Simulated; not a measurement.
# C2H2Al2 (SMILES [Al][C]#[C][AlH2]): what the fields show

```yaml
atoms:
  - { symbol: C, position_ang: [-0.2368, -0.1265, -0.2036] }
  - { symbol: C, position_ang: [0.7015, -0.6041, -0.8479] }
  - { symbol: Al, position_ang: [-1.6967, 0.6095, 0.7932] }
  - { symbol: Al, position_ang: [2.2156, -1.3689, -1.8753] }
  - { symbol: H, position_ang: [-2.2997, -0.2349, 1.9902] }
  - { symbol: H, position_ang: [-2.2507, 2.0368, 0.3861] }
```

Geometry: PBE0-D3(BJ)/pcseg-1.

All numbers below come from isolated molecule in a Gaussian basis; Kohn-Sham density functional theory, functional PBE0.

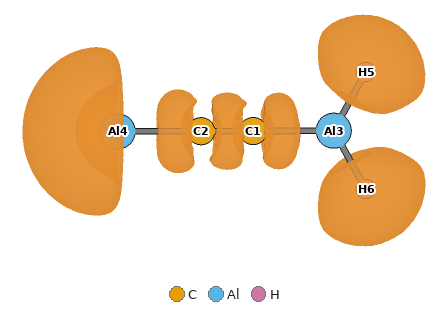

Figure 1. Isosurface of the ELF at 0.75 (orange), seen across its widest extent. Only the valence region is drawn (cores and ρ < 0.01 e/Å³ removed).

Question: Where are the electrons localised?

Answer: At this value the surface marks out one region between bonded C–C atoms (shared pairs), two regions around hydrogen nuclei, two lobes of the valence shell of C pointing towards Al (polar bonds) and one lobe on Al, pointing away from the bonds (lone pairs). Along the contacts the grid gives the following. C–C (1.23 Å): the ELF peaks at about 0.90 between the atoms: a multiple bond. C–Al (1.91 Å): the ELF peaks at about 0.95 between the atoms: a polar covalent bond.

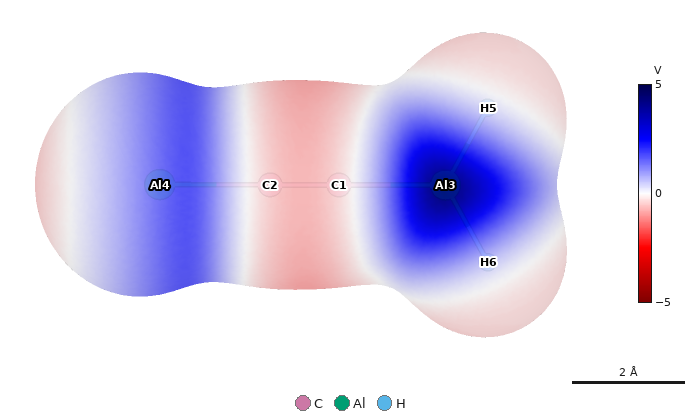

Figure 2. The electrostatic potential painted on the density surface at 0.002 e/bohr³, seen across its widest extent; red is negative and blue positive.

Question: Where is the surface potential most negative and most positive?

Answer: The most negative region (about −0.8 V, or −18 kcal/mol for a unit charge) lies over C1 and C2, the most positive (about +4.1 V, or +95 kcal/mol for a unit charge) over Al3.

Question: What dipole moment does the calculation give?

Answer: Its dipole moment is 0.14 D.

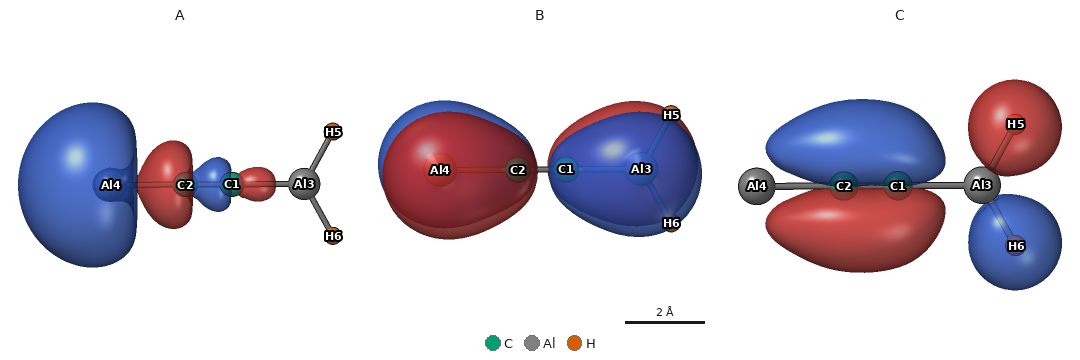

Figure 3. Three frontier orbitals at ±0.06 Å⁻³ᐟ² (red and blue are the two phases), in no order.

Question: Which picture is the HOMO−1, the HOMO and the LUMO?

Answer: C is the HOMO−1 (−7.88 eV). By Hirshfeld shares it lies mainly on C2 (about 40 %), C1 (about 35 %), Al3 (about 10 %), H5 (about 5 %) and H6 (about 5 %); it is symmetric in the molecular plane (an in-plane orbital: σ, lone-pair or in-plane π type). A is the HOMO (−6.41 eV). It lies mainly on Al4 (about 85 %) and C2 (about 15 %); it is symmetric in the molecular plane (an in-plane orbital: σ, lone-pair or in-plane π type). B is the LUMO (−2.36 eV). It lies mainly on Al4 (about 40 %), Al3 (about 30 %), C2 (about 10 %) and C1 (about 10 %); it changes sign across the molecular plane (π type); π-bonding across C1–Al3; π-antibonding (a node) across C1–C2.

Question: What is the HOMO–LUMO gap?

Answer: 4.05 eV between the orbital energies.

The run behind this (6 atoms in its input) took 7.8 s of wall time on one thread of Arm Neoverse V1. Command: `dft run input.yaml --threads 1 --pin off --max-ram 2610MiB --events-out events.jsonl --progress --plain --runs-dir runs`. The host was shared, so the time is rough. The program was a development build.
